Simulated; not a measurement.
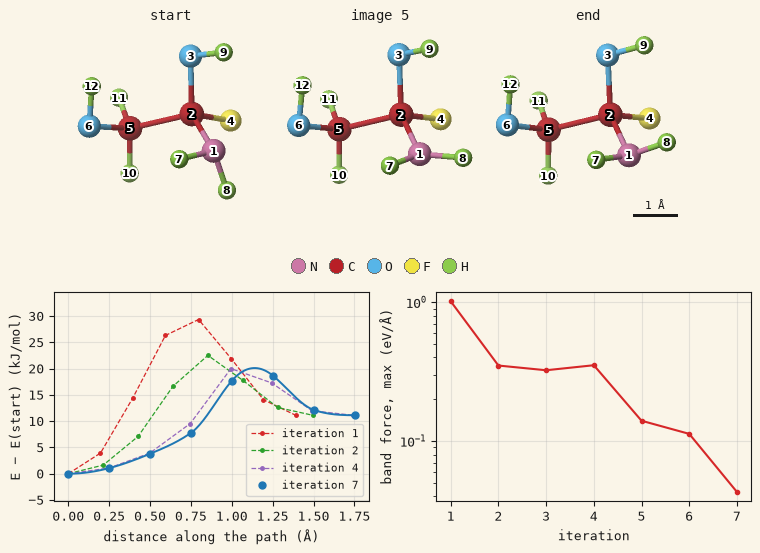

A nudged-elastic-band calculation for C₂H₆FNO₂. Images are numbered from 0 (start) to 7 (end). The plot follows the band through its iterations. The picture is a ball-and-stick view, seen at a tilt.

Computed with RKS BLYP-D4/def2-SVP.

Input
```yaml
crystal:
  periodic: [false, false, false]
  atoms:
    - { symbol: "N", position_ang: [-1.39837, 0.139984, 0.537115] }
    - { symbol: C, position_ang: [0.023506, -0.134706, 0.596773] }
    - { symbol: O, position_ang: [0.69862, 1.011631, 1.016538] }
    - { symbol: F, position_ang: [0.194232, -1.178115, 1.524716] }
    - { symbol: C, position_ang: [0.682429, -0.576189, -0.724752] }
    - { symbol: O, position_ang: [0.462626, 0.408345, -1.730132] }
    - { symbol: H, position_ang: [-1.587591, 0.618224, -0.356573] }
    - { symbol: H, position_ang: [-1.921815, -0.74509, 0.524802] }
    - { symbol: H, position_ang: [0.082889, 1.462965, 1.633357] }
    - { symbol: H, position_ang: [0.210921, -1.517503, -1.068207] }
    - { symbol: H, position_ang: [1.763112, -0.774787, -0.538063] }
    - { symbol: H, position_ang: [0.866342, 1.23014, -1.381574] }
basis:
  gaussian: { orbitals: def2-SVP }
hamiltonian:
  xc: blyp
  dispersion: d4
neb:
  order_check: false
  images: 6
  f_tol: 0.05
  max_iterations: 60
  initial_path: idpp
  climbing: false
  final_atoms:
    - { symbol: "N", position_ang: [-1.42847194, -0.22877712, 0.2970653] }
    - { symbol: C, position_ang: [-0.01492737, -0.2415975, 0.52637428] }
    - { symbol: O, position_ang: [0.55580037, 0.97306441, 0.99175718] }
    - { symbol: F, position_ang: [0.25707604, -1.23126479, 1.48252313] }
    - { symbol: C, position_ang: [0.7425554, -0.57455054, -0.77136643] }
    - { symbol: O, position_ang: [0.51850033, 0.42900575, -1.75543976] }
    - { symbol: H, position_ang: [-1.6231382, 0.33373206, -0.54107239] }
    - { symbol: H, position_ang: [-1.95116581, 0.15382709, 1.0950409] }
    - { symbol: H, position_ang: [0.01632729, 1.29732591, 1.74032903] }
    - { symbol: H, position_ang: [0.35945201, -1.53160556, -1.17159793] }
    - { symbol: H, position_ang: [1.81780143, -0.69953271, -0.51029043] }
    - { symbol: H, position_ang: [0.82709146, 1.265272, -1.34932287] }
```

Command:
```bash
dft run input.yaml --threads 2 --pin off --max-ram 3072MiB --backend cpu --events-out ev --progress --plain --runs-dir out
```

Judge this run.

The run is converged, with reservations. The band converged in 7 iterations. The largest component of the band force went from 1 to 0.043 eV/Å. No image climbed, so unless symmetry puts the highest image on the saddle point, the true maximum along this path can be higher. The first iteration put the highest image at 29.4 kJ/mol. Forward barrier 18.7 kJ/mol, backward barrier 7.5 kJ/mol, with image 5 at the top; the reaction energy is +11.1 kJ/mol.

Cost: the BLYP-D4/def2-SVP path search behind this (12 atoms in its input) needed 1.9 min of wall time on 2 threads of Arm Neoverse V1, with a peak memory of 0.15 GiB. The host was shared, and the program was a development build.
